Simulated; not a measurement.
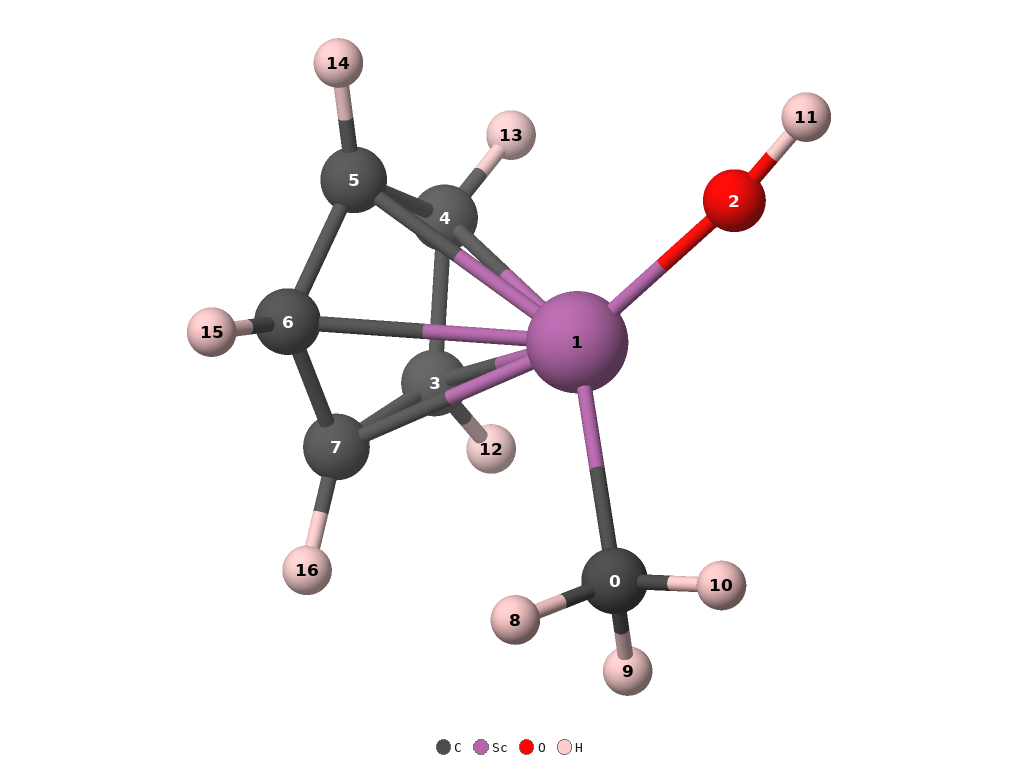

Starting geometry of the run. Atoms are numbered from 0, in the order of the input.

Input file:

```yaml
crystal:
  periodic: [false, false, false]
  atoms:
    - {symbol: C, position_ang: [0.498915, -2.377113, -0.382698]}
    - {symbol: Sc, position_ang: [0.775720, -0.191089, -0.388563]}
    - {symbol: O, position_ang: [2.401268, 0.312820, -1.149095]}
    - {symbol: C, position_ang: [-1.502434, 0.759919, -0.500232]}
    - {symbol: C, position_ang: [-0.610638, 1.847596, -0.358583]}
    - {symbol: C, position_ang: [-0.009353, 1.751624, 0.911443]}
    - {symbol: C, position_ang: [-0.530668, 0.605109, 1.553692]}
    - {symbol: C, position_ang: [-1.460821, -0.001504, 0.685635]}
    - {symbol: H, position_ang: [0.371962, -2.779655, 0.631268]}
    - {symbol: H, position_ang: [-0.392339, -2.688747, -0.943720]}
    - {symbol: H, position_ang: [1.359234, -2.889703, -0.829843]}
    - {symbol: H, position_ang: [3.191571, 0.702529, -1.510098]}
    - {symbol: H, position_ang: [-2.118352, 0.552235, -1.364770]}
    - {symbol: H, position_ang: [-0.414623, 2.612707, -1.096349]}
    - {symbol: H, position_ang: [0.727008, 2.431088, 1.316802]}
    - {symbol: H, position_ang: [-0.268094, 0.256952, 2.543479]}
    - {symbol: H, position_ang: [-2.018356, -0.904769, 0.881622]}
basis:
  gaussian: {orbitals: def2-SVP}
hamiltonian: {xc: {name: revPBE}}
md: {timestep: 1 fs, n_steps: 30, ensemble: nvt_nose_hoover, temperature: 1000, initial_velocities: maxwell_boltzmann, seed: 349}
```

Command:

```sh
dft run in.yaml --threads 2 --pin off --events-out ev --progress --plain --max-ram 20480MiB --backend cpu
```

What the program printed (its end):

```
mean field -29103.14145209 eV, -1069.5207215467 hartree, gradient 2.2e-5 eV, S^2 0.000000; 1 other end points of the search recorded, 0 dependent functions left out
the calculation of the forces begins
reference -29103.14156384 eV, -1069.5207256532 hartree; 37, 37 occupied and 137, 137 virtual orbitals, 1995 factors
md step    30: t =    30.00 fs  T =   506.7 K  F+E_penalty+E_count = -29103.14145209 eV  E_kin = 0.982349 eV  conserved = -29102.19171217 eV  (36 SCF iters)
Total energy: -29103.14156384 eV, -1069.5207256532 hartree
Atom 0 at     0.450571    -2.519875    -0.354132 Å, force    -1.340146    -0.161754     1.365318 eV/Å
Atom 1 at     0.688258    -0.275489    -0.377279 Å, force     0.661718    -0.726539    -0.723082 eV/Å
Atom 2 at     2.230795     0.601118    -0.926196 Å, force     1.123108     0.674898    -1.789914 eV/Å
Atom 3 at    -1.427516     0.842785    -0.513928 Å, force    -2.952177    -2.847293    -0.808366 eV/Å
Atom 4 at    -0.554043     1.886454    -0.425374 Å, force     1.615025     1.422466     1.142038 eV/Å
Atom 5 at     0.197820     1.740051     0.770383 Å, force    -1.749535    -0.802254     1.486539 eV/Å
Atom 6 at    -0.373492     0.558417     1.456370 Å, force     1.378144     2.474328    -0.400818 eV/Å
Atom 7 at    -1.361213     0.011321     0.649333 Å, force    -0.762348    -0.258593    -0.050278 eV/Å
Atom 8 at    -0.180667    -2.908546     0.573004 Å, force     0.832579     0.600533    -1.409965 eV/Å
Atom 9 at     0.026475    -3.036850    -1.250497 Å, force     0.197557    -0.000265     0.118553 eV/Å
Atom 10 at     1.458529    -2.898273    -0.147875 Å, force     0.635319    -0.480001    -0.143742 eV/Å
Atom 11 at     2.480821     1.291709    -1.605359 Å, force    -0.190224    -0.786890     1.157431 eV/Å
Atom 12 at    -2.123785     0.503626    -1.307756 Å, force     0.234961     0.679930    -0.179896 eV/Å
Atom 13 at    -0.408550     2.724149    -1.059100 Å, force     0.040197     0.911735    -1.210755 eV/Å
Atom 14 at     0.871587     2.449008     1.250806 Å, force     0.435872     0.080119    -0.204910 eV/Å
Atom 15 at     0.180502     0.138445     2.254917 Å, force     0.257067    -0.805678     1.651971 eV/Å
Atom 16 at    -1.779807    -0.990208     0.770873 Å, force    -0.417119     0.025257    -0.000122 eV/Å
Dipole moment:     0.017644     0.455702    -0.215686 e Å
```

The run converged.

Cost: the run behind this (17 atoms in its input) took 2.4 min on 2 threads (processor not recorded). The program was a development build.
